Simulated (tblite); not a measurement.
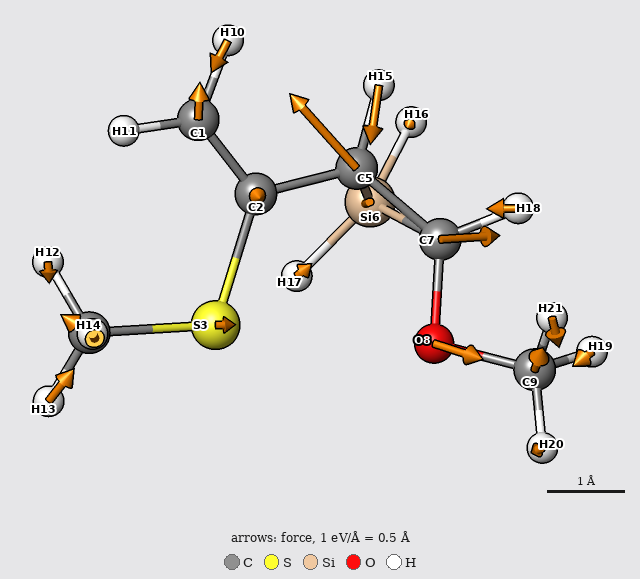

Starting geometry of C₆H₁₂OSSi with the computed forces as orange arrows. Style: ball-and-stick. Shown at a tilt.

These are results of tblite 0.8.0, GFN2-xTB geometry optimisation, gas phase, not measurements. 

Is this structure relaxed? If not, where do the atoms go?

It isn't relaxed: the largest force vector, on a C atom, is 2.72 eV/Å. The final displacements have little in common with the starting forces (cosine between the two patterns 0.21). The largest move after the best rigid fit is that of an H atom, 1.52 Å. By element the largest moves are H 1.52 Å, O 1.00 Å, S 0.45 Å, C 0.41 Å, Si 0.19 Å. Some distances before and after: S–Si 3.473 → 3.342 Å, C–C 1.458 → 1.533 Å, C–H 1.141 → 1.086 Å, C–H 1.121 → 1.085 Å. Bond angles that change, for instance: C–O–C 103.4° → 113.9°, Si–C–O 111.8° → 121.9°, Si–C–H 110.1° → 118.7°. Among other motions, torsion angles change about C–O by about 65°, C–S by about 25°. Over 134 geometry steps the energy falls by 22.1 kcal/mol.

The GFN2-xTB geometry optimisation behind this (21 atoms in its input) took 4.2 s of wall time on one thread of Intel Xeon at 2.5 GHz, with a peak memory of 0.18 GiB. The host was shared, so the time is rough.
